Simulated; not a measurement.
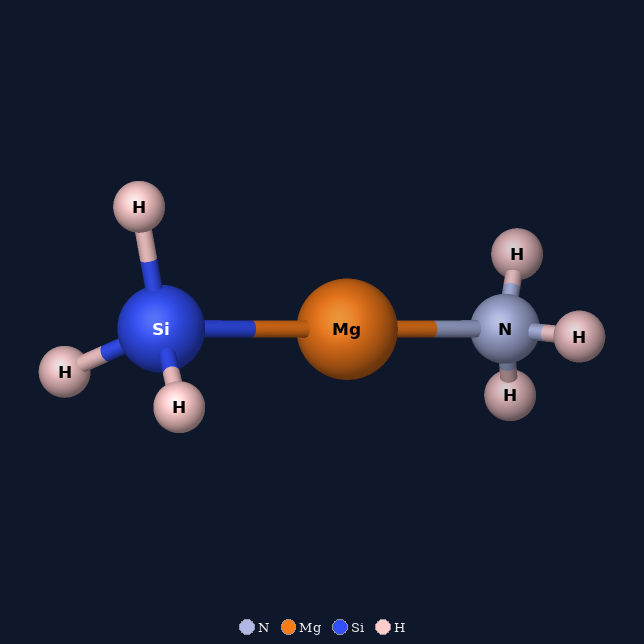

The species has charge +1 and is a spin singlet. Computed geometry: PBE-D4/def2-SVP optimisation. No frequency run is at hand to confirm it as a minimum. Method: RKS PBE-D4/def2-SVP.

What does the calculation give?

The species is H₆MgNSi⁺.
- dispersion correction: −9.0 kJ/mol

Timing: the run behind this (9 atoms in its input) took 10 s of wall time on 2 threads of Arm Neoverse V2. The host was shared, and the program was a development build.
